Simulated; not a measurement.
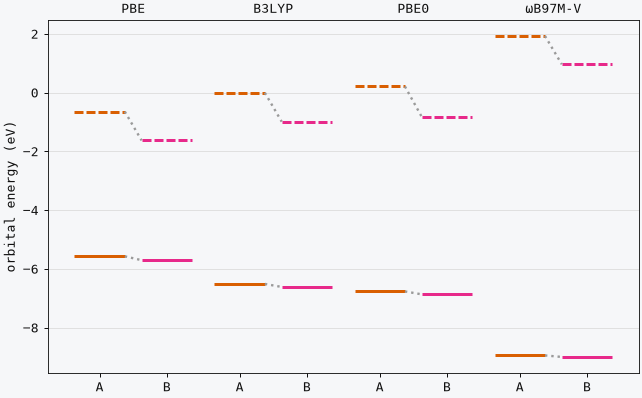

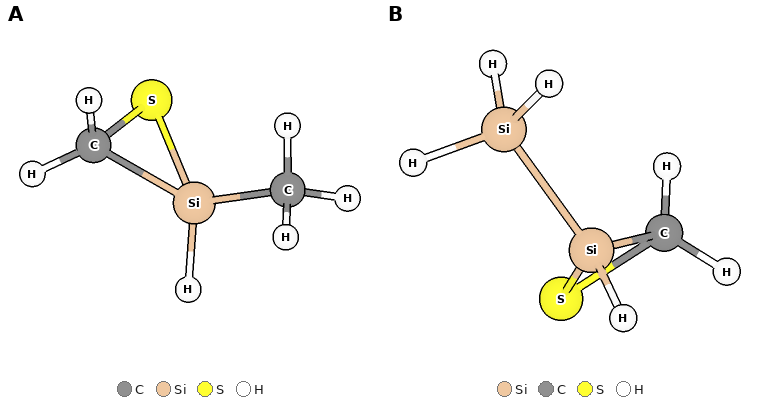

One change: A, C₂H₆SSi (SMILES C[Si@H]1CS1), becomes B, CH₆SSi₂ (SMILES [SiH3][Si@@H]1CS1). CH₃ on Si is replaced by SiH₃. HOMO (solid) and LUMO (dashed) computed in def2-TZVPP at PBE0-D4/def2-TZVP geometries, both minima by their frequencies, gas phase. Empty levels above zero depend strongly on the basis.

Q: What does the change do to HOMO and LUMO?

A: PBE: the HOMO falls by 0.13 eV, the LUMO falls by 0.98 eV, and the separation goes from 4.93 to 4.08 eV. B3LYP: the HOMO falls by 0.10 eV, the LUMO falls by 0.98 eV, and the separation goes from 6.51 to 5.63 eV. PBE0: the HOMO falls by 0.10 eV, the LUMO falls by 1.04 eV, and the separation goes from 6.98 to 6.04 eV. ωB97M-V: the HOMO falls by 0.05 eV, the LUMO falls by 0.97 eV, and the separation goes from 10.88 to 9.96 eV.

Q: Do the functionals agree on the effect?

A: They agree on the direction for both levels; the HOMO shift lies between −0.13 and −0.05 eV and the LUMO shift between −1.04 and −0.97 eV, while the separations themselves differ by up to 5.9 eV between functionals.
